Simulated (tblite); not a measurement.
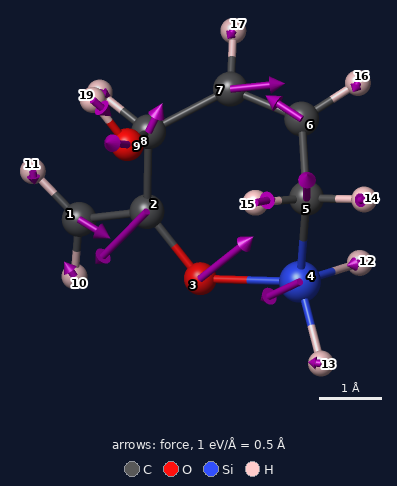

Starting geometry of C$_{6}$H$_{10}$O$_{2}$Si with the computed forces as purple arrows. The picture is a ball-and-stick view, seen at a tilt.

Level of theory: GFN2-xTB geometry optimisation, gas phase (tblite 0.8.0). 

**Is this structure relaxed? If not, where do the atoms go?**

It isn't relaxed: the largest force vector, on a C atom, is 3.18 eV/Å. The final displacements have little in common with the starting forces (cosine between the two patterns 0.11). The largest move after the best rigid fit is that of an H atom, 1.82 Å. By element the largest moves are H 1.82 Å, O 0.87 Å, Si 0.66 Å, C 0.62 Å. Among the contacts that change: O–Si 3.843 → 2.605 Å, O–Si 1.749 → 1.634 Å, C–Si 1.851 → 1.919 Å, C–O 1.385 → 1.340 Å. Among the angles between lasting bonds that change: O–C–C 133.6° → 114.3°, O–Si–H 107.3° → 95.8°, C–C–C 112.6° → 123.6°. Among other motions, torsion angles change about C–Si by about 70°, O–Si by about 70°, C–O by about 55°. Over 121 geometry steps the energy falls by 92.3 kJ/mol. The run took 1.1 s on 1 thread of Arm Neoverse V1 (shared host).
